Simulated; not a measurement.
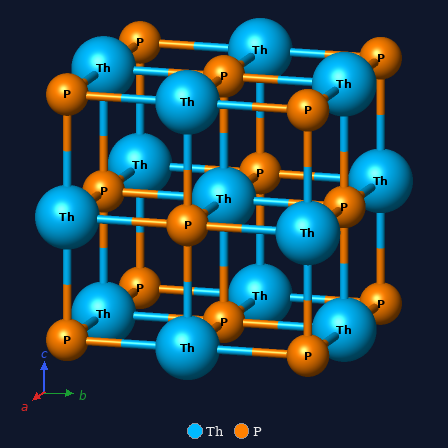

System: ThP, space group Fm-3m (No. 225). The picture shows the conventional cell.

Structure:
```
Th P
1.0
     0.00000    2.93372    2.93372
     2.93372    0.00000    2.93372
     2.93372    2.93372    0.00000
Th P
1 1
Direct
  0.50000 0.50000 0.50000
  0.00000 0.00000 0.00000
```

Input of one of the runs behind the figure:
```
crystal:
  lattice:
    - [0.0, 2.9337153651, 2.9337153651]
    - [2.9337153651, 0.0, 2.9337153651]
    - [2.9337153651, 2.9337153651, 0.0]
  atoms:
    - { symbol: Th, position: [0.5, 0.5, 0.5] }
    - { symbol: P, position: [0.0, 0.0, 0.0] }
kpoints:
  mp_grid: { grid: [11, 11, 11] }
  band_path:
    path:
      - [0.0, 0.0, 0.0]
      - [0.5, 0.0, 0.5]
      - [0.625, 0.25, 0.625]
      - [0.375, 0.375, 0.75]
      - [0.0, 0.0, 0.0]
      - [0.5, 0.5, 0.5]
      - [0.5, 0.25, 0.75]
      - [0.5, 0.0, 0.5]
    npoints: 8
scf:
  occupations: { method: fermi_dirac, width: 0.08 }
hamiltonian:
  xc: pbesol
  pseudopotentials: { kind: paw }
output:
  forces: true
  stress: true
  eigenvalues: true
  efg: { contact_densities: true }
  populations: true
  bader: true
  dos: { projected: true, de: 0.2, e_range: [-14, 8] }
```

Calculation: periodic Kohn-Sham DFT of a crystal at fixed atoms, scaled to the stated factor times the given cell; pressure positive in compression. Level: PBEsol, no spin-orbit coupling.

- method: frozen-core PAW
- relativity: scalar
- k mesh: 11×11×11
- occupations: Fermi–Dirac
- smearing width: 0.08 eV
- wave cutoff: 420 eV
- PAW set: soft_2

V(given) is 25.25 Å³/atom.

Predict the pressure against V/V(given). The V/V(given) takes the values 0.96, 0.98, 1.00, 1.02, 1.04.

The pressure falls from 0.877 GPa at V/V(given) 0.96 to −7.532 GPa at 1.04, and changes sign near 0.97. The volume at zero pressure from a fit of the pressures is 24.4 Å³/atom. The bulk modulus from that fit is 120 GPa.

```
V/V(given)  pressure (GPa)
      0.96           0.877
      0.98          -1.581
      1.00          -3.785
      1.02          -5.762
      1.04          -7.532
```

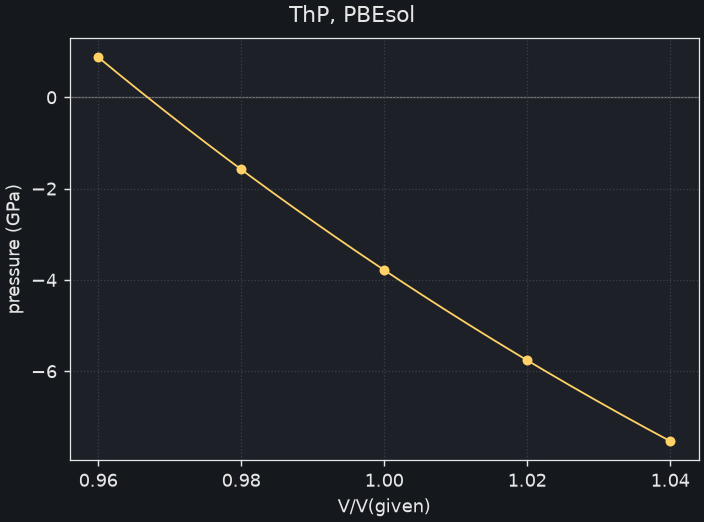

Caveats: PAW files made with PBE; no spin-orbit coupling on heavy atoms.

Time and hardware: 5 timed runs behind this (inputs of 2 atoms) took 3.4 to 11 s of wall time each (median 5.4 s), on one thread (processor not recorded). The program was a development build.
